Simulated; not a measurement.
# Band gap in an electric field: 1T-MgF₂ five layers, AA

Runs of 1T-MgF₂ five layers, AA, by LDA; each point is a run of its own.

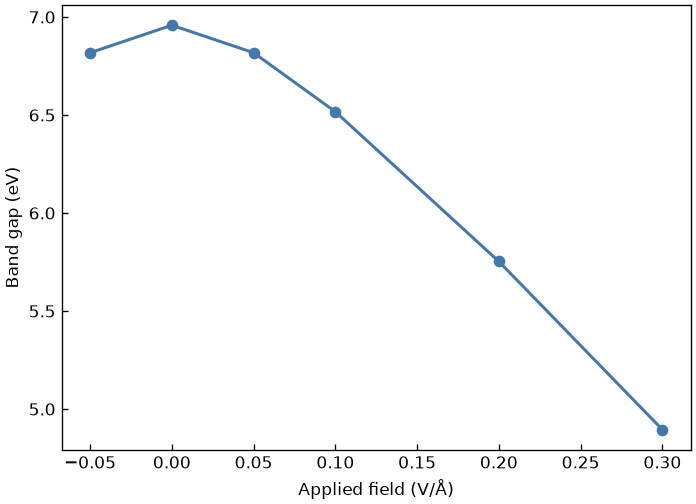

Without a field the gap is 6.96 eV; at 0.3 V/Å it is 4.90 eV.

Unless a measurement is named, the values are calculated.

Wall times in the study that this comes from, which may hold more runs than are used here (LDA, MgF2, 15 atoms, k-mesh 18×18×1, cutoff 420 eV), all on 4 threads of Arm Neoverse V1, shared host:

| run | runs | wall time |
| --- | --- | --- |
| SCF, bands and DOS | 2 | 67 to 75 s each |
| SCF and bands | 4 | 51 to 55 s each |
